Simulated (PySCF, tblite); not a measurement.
# C₂H₆Cl₂F₂Ga₂: geometry, infrared bands and NMR shifts

What infrared bands and NMR shifts should C₂H₆Cl₂F₂Ga₂ (`[CH3][Ga@@H-]1[F+][Ga@H-]([C@@H](F)Cl)[Cl+]1`) show?

Computed with tblite 0.8.0 and PySCF 2.14.0, with density-fitted response routines of our own, on a single molecule in the gas phase. Atoms count from 0, in the outputs and in this text.

### 1 The molecule as given

14 atoms, charge 0, multiplicity 1; geometry from: force field or distance geometry start.

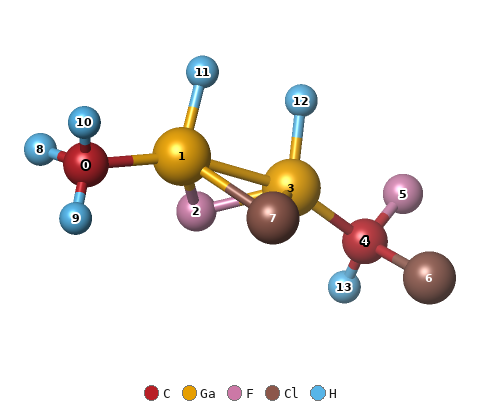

As it starts; carbon red, gallium amber, fluorine pink, chlorine brown, hydrogen blue, atoms numbered; sticks join atoms by distance.

### 2 Optimising the geometry with GFN2-xTB

The job: settings as JSON, then the geometry in Å.

```
{"job": {"kind": "relax", "xc": "GFN2-xTB", "basis": "xTB"}, "charge": 0, "multiplicity": 1}
C      3.089800     0.236800    -0.318000
Ga     1.223100     0.032400     0.269000
F      0.113400    -0.853900    -0.820000
Ga    -1.180600    -0.137800     0.220900
C     -3.026500    -0.260600    -0.390800
F     -3.777200    -1.009300     0.503800
Cl    -3.707100     1.396600    -0.390700
Cl    -0.112800     1.763800    -0.029300
H      3.581800    -0.754700    -0.473100
H      3.215300     0.880200    -1.209400
H      3.651300     0.704200     0.523300
H      1.109200    -0.624900     1.760300
H     -1.009700    -0.685800     1.732000
H     -3.170500    -0.687500    -1.400000
```

Launch:

```sh
OMP_NUM_THREADS=1 python probes_run.py task.json out
```

One launch serves the whole session: the jobs run in the order shown.

What it wrote:

```text
step      E/eV     max force
  0    -772.62114    3.392
  1    -772.97770    2.092
  2    -773.31970    0.978
  3    -773.39364    0.806
  4    -773.47586    0.592
  5    -773.55789    0.780
  6    -773.63647    0.879
  7    -773.70852    0.819
  8    -773.77721    0.658
  9    -773.83204    0.650
 10    -773.87916    0.658
 11    -773.91787    0.518
 12    -773.94241    0.434
 13    -773.96226    0.532
 14    -773.98530    0.456
 15    -774.00742    0.445
 16    -774.02588    0.389
 17    -774.03787    0.269
 18    -774.05006    0.253
 19    -774.06275    0.384
 20    -774.07280    0.417
 21    -774.08055    0.326
 22    -774.08650    0.201
 23    -774.09068    0.161
 24    -774.09458    0.198
 25    -774.09849    0.199
 26    -774.10262    0.200
 27    -774.10722    0.209
 28    -774.11181    0.163
 29    -774.11591    0.225
 30    -774.11972    0.201
 31    -774.12380    0.175
 32    -774.12819    0.177
 33    -774.13299    0.185
 34    -774.13891    0.252
 35    -774.14707    0.294
 36    -774.15718    0.284
 37    -774.16621    0.237
 38    -774.17366    0.243
 39    -774.18073    0.161
 40    -774.18591    0.137
 41    -774.18981    0.137
 42    -774.19312    0.126
 43    -774.19649    0.153
 44    -774.20020    0.178
 45    -774.20478    0.194
 46    -774.20970    0.147
 47    -774.21197    0.152
 48    -774.21421    0.155
 49    -774.21791    0.188
 50    -774.22237    0.191
 51    -774.22721    0.207
 52    -774.23210    0.242
 53    -774.23726    0.239
 54    -774.24221    0.201
 55    -774.24667    0.156
 56    -774.25091    0.200
 57    -774.25540    0.205
 58    -774.26020    0.167
 59    -774.26504    0.180
 60    -774.26861    0.164
 61    -774.27241    0.186
 62    -774.27854    0.248
 63    -774.28563    0.241
 64    -774.27991    0.459
 65    -774.29492    0.244
 66    -774.29912    0.205
 67    -774.31250    0.268
 68    -774.31867    0.236
 69    -774.32628    0.170
 70    -774.32933    0.113
 71    -774.33060    0.068
 72    -774.33128    0.067
 73    -774.33225    0.067
 74    -774.33362    0.074
 75    -774.33473    0.083
 76    -774.33536    0.060
 77    -774.33577    0.063
 78    -774.33632    0.062
 79    -774.33707    0.066
 80    -774.33797    0.077
 81    -774.33882    0.074
 82    -774.33962    0.078
 83    -774.34047    0.076
 84    -774.34151    0.079
 85    -774.34248    0.069
 86    -774.34315    0.066
 87    -774.34356    0.053
 88    -774.34391    0.049
 89    -774.34434    0.050
 90    -774.34518    0.067
 91    -774.34592    0.053
 92    -774.34661    0.046
 93    -774.34700    0.050
 94    -774.34724    0.050
 95    -774.34756    0.066
 96    -774.34799    0.052
 97    -774.34851    0.056
 98    -774.34897    0.045
 99    -774.34933    0.039
100    -774.34957    0.029
101    -774.34970    0.026
102    -774.34980    0.025
103    -774.34993    0.023
104    -774.35012    0.030
105    -774.35036    0.034
106    -774.35058    0.036
107    -774.35075    0.034
108    -774.35090    0.034
109    -774.35108    0.027
110    -774.35126    0.031
111    -774.35142    0.034
112    -774.35153    0.024
113    -774.35162    0.021
114    -774.35172    0.024
115    -774.35185    0.033
116    -774.35202    0.046
117    -774.35222    0.040
118    -774.35238    0.026
119    -774.35248    0.025
120    -774.35257    0.022
121    -774.35269    0.037
122    -774.35286    0.035
123    -774.35310    0.045
124    -774.35336    0.047
125    -774.35358    0.035
126    -774.35372    0.026
127    -774.35378    0.020
128    -774.35384    0.020
129    -774.35392    0.020
130    -774.35406    0.027
131    -774.35424    0.031
132    -774.35442    0.026
133    -774.35453    0.025
134    -774.35461    0.024
135    -774.35465    0.016
136    -774.35468    0.009
```

Relaxation path: (not every step is listed)

```
step  energy from step 0 (eV)  largest force (eV/Å)
   0                   0.0000                3.3920
   1                  -0.3566                2.0922
   2                  -0.6986                0.9777
   3                  -0.7725                0.8060
   4                  -0.8547                0.5917
   5                  -0.9368                0.7803
   6                  -1.0153                0.8785
   7                  -1.0874                0.8186
   8                  -1.1561                0.6577
  20                  -1.4517                0.4173
  32                  -1.5071                0.1765
  44                  -1.5791                0.1779
  56                  -1.6298                0.1998
  68                  -1.6975                0.2363
  80                  -1.7168                0.0773
  92                  -1.7255                0.0459
 104                  -1.7290                0.0299
 116                  -1.7309                0.0465
 128                  -1.7327                0.0200
 131                  -1.7331                0.0308
 132                  -1.7333                0.0258
 133                  -1.7334                0.0249
 134                  -1.7335                0.0238
 135                  -1.7335                0.0162
 136                  -1.7335                0.0095
```

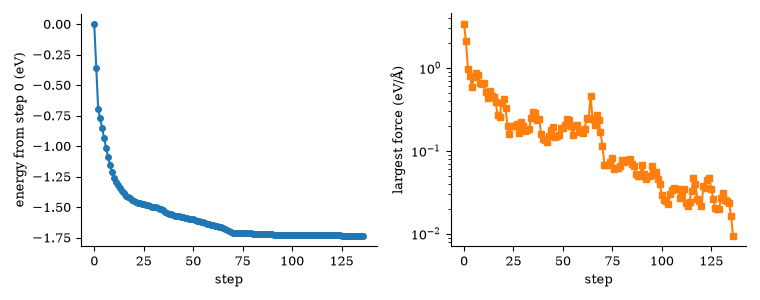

Energy and largest force along the relaxation.

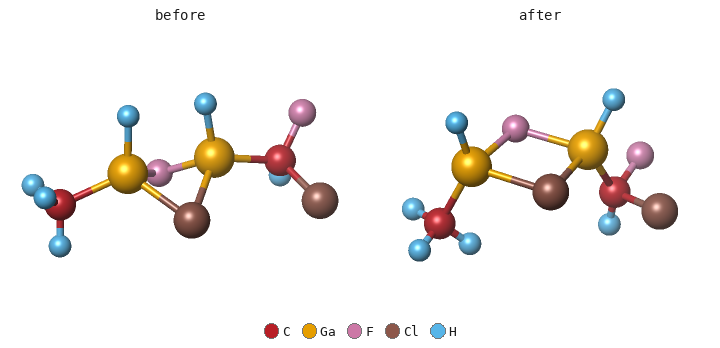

The geometry before (left) and after (right).

Close pairs (by a distance rule), those that changed most:

```
   bond  before (Å)  after (Å)  change (Å)
Ga1–Ga3       2.410      3.233      +0.823
Ga3–Cl6       3.019      2.513      -0.506
 Ga1–F2       1.790      2.030      +0.241
 F2–Ga3       1.809      2.035      +0.226
Ga1–Cl7       2.207      2.328      +0.121
Ga3–H12       1.616      1.516      -0.100
Ga1–H11       1.634      1.548      -0.086
 Ga3–C4       1.948      2.008      +0.060
```

The next job starts from the end point, and lists it.

### 3 Infrared spectrum with GFN2-xTB

The job: settings as JSON, then the geometry in Å.

```
{"job": {"kind": "ir", "xc": "GFN2-xTB", "basis": "xTB"}, "charge": 0, "multiplicity": 1}
C      2.560289     0.201659    -0.786845
Ga     1.730169     0.051571     1.038741
F      0.197102    -1.265591     0.846351
Ga    -1.492068    -0.131628     0.841505
C     -2.314538    -0.190779    -0.989392
F     -3.245614    -1.202874    -0.806904
Cl    -3.144784     1.315478    -0.378867
Cl    -0.056673     1.535011     1.204248
H      3.042336    -0.733507    -1.080607
H      1.759917     0.413123    -1.503840
H      3.301867     1.000445    -0.849260
H      2.130201    -0.217967     2.509183
H     -2.287932    -0.701583     1.999199
H     -2.180950    -0.073829    -2.065676
```

What it wrote:

```text
mode    cm-1     km/mol
  1      30.8      0.50
  2      40.0      0.02
  3      43.3      0.13
  4      60.4      1.01
  5      88.0      0.72
  6     102.2      2.18
  7     105.5      2.19
  8     127.2      2.99
  9     147.5     20.11
 10     161.0     17.94
 11     186.3      3.95
 12     242.5    111.10
 13     270.6    138.87
 14     299.2     18.62
 15     343.6      5.79
 16     434.3     90.63
 17     451.6    106.97
 18     499.8    110.13
 19     522.0     11.59
 20     526.5    147.64
 21     548.0     59.12
 22     615.7     22.38
 23     655.1    103.82
 24     678.3    158.26
 25     948.1     95.75
 26    1038.7      5.72
 27    1196.7     18.57
 28    1264.5      8.74
 29    1417.2      0.89
 30    1428.2      1.44
 31    1696.5    335.16
 32    1846.8    143.68
 33    2922.2     16.44
 34    2940.9      6.19
 35    2956.7      8.56
 36    2962.1      9.16
```

Which atoms move in the most intense modes:

```
cm⁻¹  km/mol                                  atoms
 242   111.1  Cl7 39 %, F2 32 %, Ga1 16 %, Ga3 10 %
 271   138.9            F2 41 %, Cl7 31 %, Ga3 15 %
 452   107.0                               H11 88 %
 500   110.1                      H12 48 %, C4 27 %
 526   147.6                               H11 86 %
 678   158.3    H9 47 %, C0 16 %, H10 16 %, H8 14 %
1696   335.2                               H11 98 %
1847   143.7                               H12 99 %
```

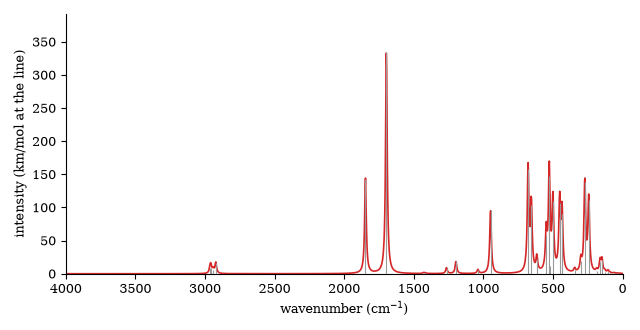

The infrared spectrum from these modes, unscaled. Lines are broadened to a width of 14 cm⁻¹ (Lorentzian).

### 4 Nuclear shieldings: PBE0/pcSseg-1

Settings changed since step 3:

```diff
@@ -1,2 +1,2 @@
-{"job": {"kind": "ir", "xc": "GFN2-xTB", "basis": "xTB"}, "charge": 0, "multiplicity": 1}
+{"job": {"kind": "nmr", "xc": "PBE0", "basis": "pcSseg-1"}, "charge": 0, "multiplicity": 1}
 C      2.560289     0.201659    -0.786845
```

With the program's defaults for keys left out, this is: GIAO PBE0/pcSseg-1 NMR shielding, non-relativistic, gas phase.

What it wrote:

```text
coarse grid: 63256 points
cycle   1  E = -5047.9066284449  dE = -4.777e-01  |g| = 1.562e+00  |ddm| = 3.623e+00
cycle   2  E = -5047.5797874777  dE =  3.268e-01  |g| = 2.154e+00  |ddm| = 1.921e+00
cycle   3  E = -5048.1374560360  dE = -5.577e-01  |g| = 3.050e-01  |ddm| = 1.283e+00
cycle   4  E = -5048.1504019949  dE = -1.295e-02  |g| = 9.869e-02  |ddm| = 2.157e-01
cycle   5  E = -5048.1515979022  dE = -1.196e-03  |g| = 9.575e-03  |ddm| = 6.143e-02
cycle   6  E = -5048.1516139503  dE = -1.605e-05  |g| = 5.282e-03  |ddm| = 1.162e-02
cycle   7  E = -5048.1516185527  dE = -4.602e-06  |g| = 1.180e-03  |ddm| = 3.457e-03
final grid: 127928 points
cycle   8  E = -5048.1516711077  dE = -2.617e-08  |g| = 1.609e-03  |ddm| = 2.454e-03
cycle   9  E = -5048.1516705488  dE =  5.589e-07  |g| = 2.449e-03  |ddm| = 2.305e-03
cycle  10  E = -5048.1516715450  dE = -9.962e-07  |g| = 1.285e-04  |ddm| = 1.349e-03
cycle  11  E = -5048.1516715488  dE = -3.880e-09  |g| = 1.908e-05  |ddm| = 1.335e-04
cycle  12  E = -5048.1516715489  dE = -5.457e-11  |g| = 8.254e-06  |ddm| = 1.701e-05
converged SCF energy = -5048.1516715489

GIAO shielding tensors (ppm)
atom      isotropic    diamagn.    paramagn.     s11        s22        s33       span
  0 C      185.028     254.520     -69.492    177.913    180.659    196.512     18.599
  1 Ga    1433.735    2636.020   -1202.285   1162.700   1254.436   1884.067    721.367
  2 F      321.278     477.813    -156.535    230.609    324.404    408.821    178.212
  3 Ga    1616.667    2634.351   -1017.684   1387.282   1582.769   1879.950    492.668
  4 C       73.788     254.242    -180.453     23.864     63.606    133.895    110.031
  5 F      345.841     472.675    -126.834    216.329    343.763    477.430    261.101
  6 Cl     758.737    1145.590    -386.853    404.844    878.673    992.695    587.851
  7 Cl     905.239    1150.318    -245.079    720.591    976.197   1018.930    298.339
  8 H       31.064      29.261       1.804     26.259     27.482     39.452     13.192
  9 H       31.088      33.624      -2.536     25.315     30.987     36.962     11.647
 10 H       31.194      28.052       3.142     26.400     27.556     39.626     13.226
 11 H       26.013      27.003      -0.989     19.298     20.607     38.134     18.836
 12 H       26.854      27.161      -0.307     19.272     21.939     39.350     20.078
 13 H       24.406      29.956      -5.551     21.059     25.004     27.155      6.096
```

Wall time 2 min (1 thread of Arm Neoverse N1, shared host); peak memory 1.1 GiB.

Shifts follow as δ = σ(reference) − σ, with reference shieldings (ppm) from runs at the same level and on the same kind of geometry: ¹H TMS 31.72, ¹³C TMS 186.9, ¹⁹F CFCl3 170.9, ³⁵Cl HCl 950. The references are single molecules in the gas phase, so shifts against H2O, NH3, PH3, H3PO4 or CFCl3 are not on the usual liquid scales and can be off by tens of ppm. Atoms listed in one row are averaged.

```
      atoms                                                environment  σ (ppm)  δ (ppm)
         C4                           sp3 CH bonded to Cl and F and Ga     73.8    113.1
         C0                                 methyl carbon bonded to Ga    185.0      1.9
        H13            hydrogen on an sp3 CH bonded to Cl and F and Ga    24.41     7.31
        H11  hydrogen on a Ga bonded to C, Cl, F, in a 4-membered ring    26.01     5.70
        H12                                                               26.85     4.86
H8, H9, H10                   hydrogen on a methyl carbon bonded to Ga    31.12     0.60
        Ga1             Ga bonded to C, Cl, F, H, in a 4-membered ring     1434        –
        Ga3                                                                1617        –
         F2              fluorine bonded to 2 Ga, in a 4-membered ring    321.3   -150.3
         F5                                  fluorine on an sp3 carbon    345.8   -174.9
        Cl6                                                                 759      191
        Cl7              chlorine bonded to 2 Ga, in a 4-membered ring      905       45
```

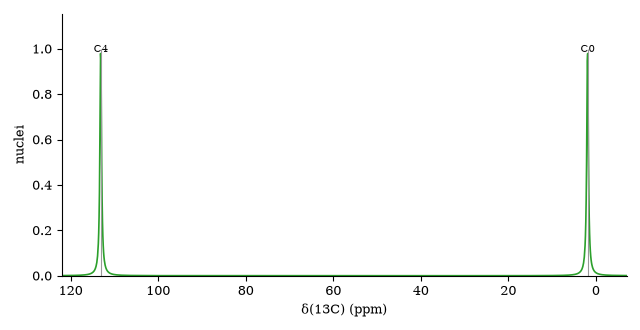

¹³C lines at the computed shifts, without couplings. Lines are broadened to a width of 0.44 ppm (Lorentzian).

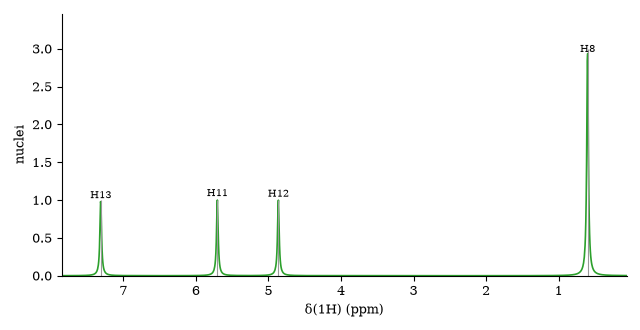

¹H lines at the computed shifts, without couplings. Lines are broadened to a width of 0.03 ppm (Lorentzian).

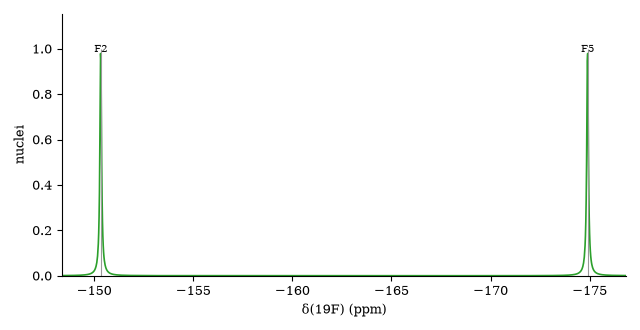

¹⁹F lines at the computed shifts, without couplings. Lines are broadened to a width of 0.10 ppm (Lorentzian).

Charges from the same density, by scheme (e):

```
atoms  Mulliken    IAO  Hirshfeld  ESP fit
   C0     -0.68  -0.71      -0.23    -0.69
  Ga1      0.84   0.75       0.44     0.76
   F2     -0.55  -0.52      -0.26    -0.37
  Ga3      0.93   0.70       0.35     0.53
   C4     -0.12  -0.12      -0.03    -0.16
   F5     -0.30  -0.28      -0.11    -0.13
  Cl6     -0.13  -0.04      -0.04    -0.09
  Cl7     -0.40  -0.19      -0.08    -0.22
```

IAO charges:

C0 -0.71; Ga1 0.75; F2 -0.52; Ga3 0.70; C4 -0.12; F5 -0.28; Cl6 -0.04; Cl7 -0.19; H8 0.16; H9 0.16; H10 0.16; H11 -0.13; H12 -0.12; H13 0.18

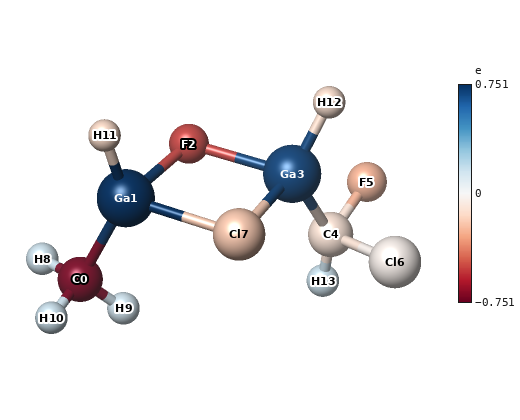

IAO charges, as colours on the atoms.

Mayer bond orders: C0–Ga1 0.92, Ga1–F2 0.39, F2–Ga3 0.36, Ga3–C4 0.60, C4–F5 0.85, C4–Cl6 0.88, Ga3–Cl7 0.53, Cl7–Ga1 0.42.

The fields below are evaluated on a grid from the run's orbitals.

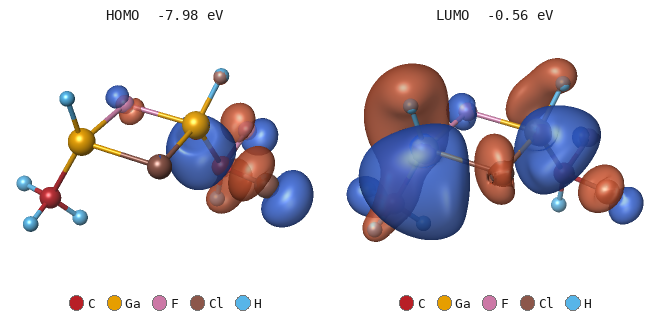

PBE0/pcSseg-1 orbitals near the gap, drawn at the value that encloses 70 % of each; the two colours are the two signs.

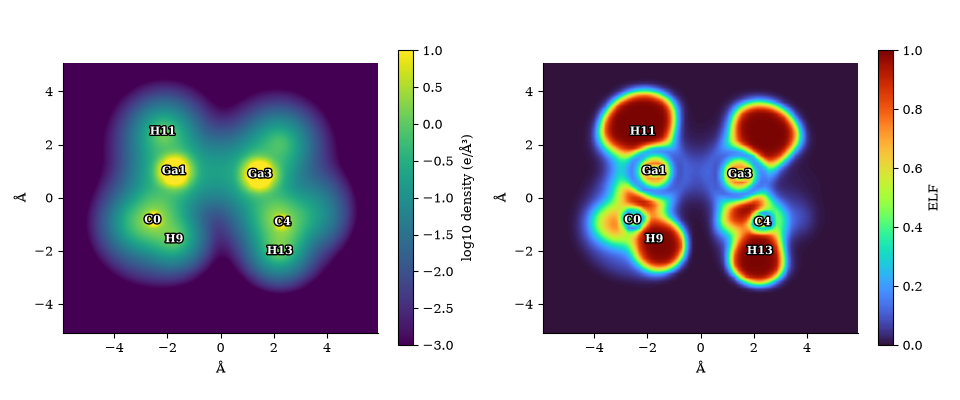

Density (left) and ELF (right) in a plane through or near 7 of the atoms.

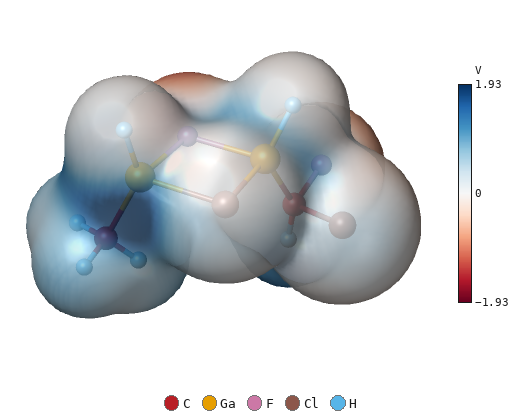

Electrostatic potential on the surface of density 0.002 e/bohr³; red is low, blue high. It runs from -1.08 V near F2 to 1.93 V near Ga1.

### 5 Outcome

```
                                                              quantity                       value
                             strongest single infrared mode (GFN2-xTB)       1696 cm⁻¹, 335 km/mol
                                          zero-point energy (GFN2-xTB)               42.6 kcal/mol
                                ¹³C shifts against TMS (PBE0/pcSseg-1)              113.1, 1.9 ppm
¹H shifts against TMS (PBE0/pcSseg-1, means over atoms taken as alike)  7.31, 5.70, 4.86, 0.60 ppm
                              ¹⁹F shifts against CFCl3 (PBE0/pcSseg-1)          -150.3, -174.9 ppm
                               ³⁵Cl shifts against HCl (PBE0/pcSseg-1)                 191, 45 ppm
                                      shieldings of Ga (PBE0/pcSseg-1)  Ga1 1433.7, Ga3 1616.7 ppm
                                 surface potential, least and greatest          -1.08 V and 1.93 V
```

Over 136 steps the energy fell by 1.734 eV; of the close pairs, Ga1–Ga3 changed most, 2.410 to 3.233 Å. No mode is imaginary among the 36: a minimum at this level. The strongest single mode, at 1696 cm⁻¹, moves mainly H11. GFN2-xTB is a fitted tight-binding method: band positions and strengths are rough. Its intensities can rank the bands wrongly. The most deshielded hydrogen is H13 (hydrogen on an sp3 CH bonded to Cl and F and Ga), at 7.31 ppm: its carbon carries Cl and F, hence the downfield position. At PBE0/pcSseg-1: Shielding is most anisotropic at Ga1 (span 721 ppm, paramagnetic term -1202 ppm). By nearest atom (PBE0/pcSseg-1), the HOMO sits on C4 33 %; Cl6 27 % and the LUMO on Ga1 31 %; H11 14 %. Spin-orbit coupling is left out, which matters for shieldings and couplings at and beside the heavy atoms.
